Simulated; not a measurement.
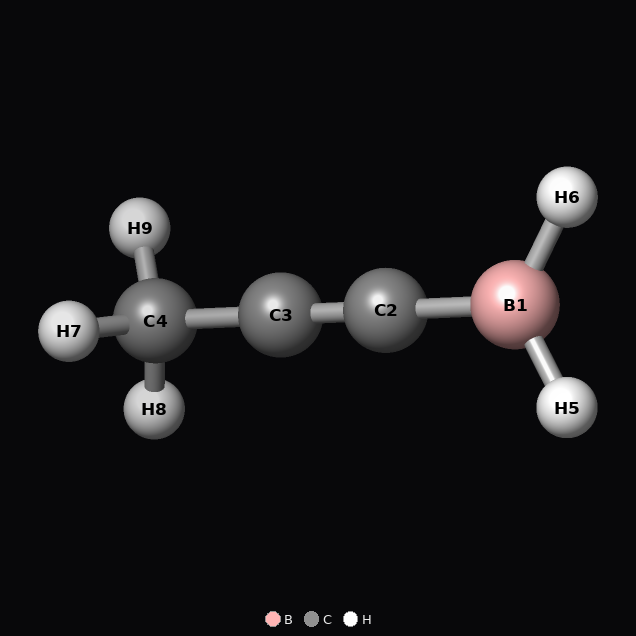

Atoms carry their numbers in the input. Computed geometry: PBE0-D4/def2-TZVP optimisation. No frequency run is at hand to confirm it as a minimum.

**How are the neighbours of atom 2 arranged?**

C2 has 2 neighbours (B1 at 1.49, C3 at 1.21 Å); the arrangement is linear.

**What is the geometry at C4?**

C4 has 4 neighbours (C3 at 1.44, H7 at 1.09, H8 at 1.09, H9 at 1.09 Å); the arrangement is tetrahedral.

**What is the geometry at C3?**

C3 has 2 neighbours (C2 at 1.21, C4 at 1.44 Å); the arrangement is linear.

**How are the neighbours of atom 1 arranged?**

B1 has 3 neighbours (C2 at 1.49, H5 at 1.20, H6 at 1.20 Å); the arrangement is trigonal planar.

Run time: a run of the PBE0-D4/def2-TZVP calculation behind this (9 atoms in its input) took 27 s on 2 threads of Intel Xeon Platinum 8259CL. The host was shared, and the program was a development build.
